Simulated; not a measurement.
Below: the electronic bands of Mo wire along [110], 33 atoms a period.

Computed with an electronic-structure code: DFT PBE, plane waves, PAW; bands of a perfect wire; PAW set soft_1. Run with cutoff 420 eV, 1×1×19 k-mesh, Fermi-Dirac occupations, smearing width 0.05 eV, PAW set soft 1. The program's warnings: k point list ram cut and xc potential rough in thin density.

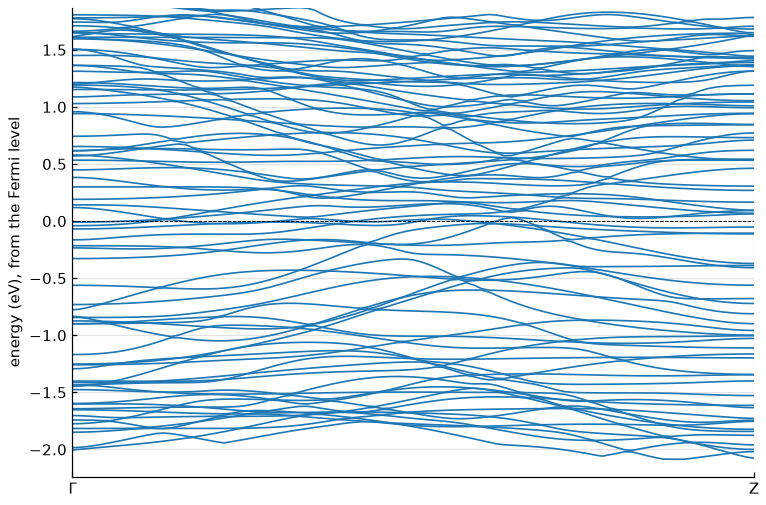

Electronic bands along the path.

**Question.** What are the main numbers here, and why do they look so?

Of the bands kept, 4 cross the Fermi level on this path. An even count of 462 valence electrons could fill 231 bands, but bands overlap in energy here, so the system is a metal.

Electronic bands along the path, in eV, zero at the Fermi level; # counts the bands kept:

| point | #31 | #32 | #33 | #34 | #35 | #36 | #37 | #38 |
| --- | --- | --- | --- | --- | --- | --- | --- | --- |
| Γ | -0.23 | -0.22 | -0.16 | -0.07 | -0.04 | -0.01 | 0.12 | 0.14 |
| Z | -0.37 | -0.11 | -0.11 | -0.05 | 0.06 | 0.07 | 0.09 | 0.10 |

Cost of the run (SCF, bands and DOS, PBE, Mo, 33 atoms, k-mesh 1×1×19, cutoff 420 eV): 17 min of wall time on 4 threads of Arm Neoverse N1, shared host.

[Hosts, paths, dates, database ids (printed as entryN), source tags and the programs' standing remarks are cut or masked in the printed files.]
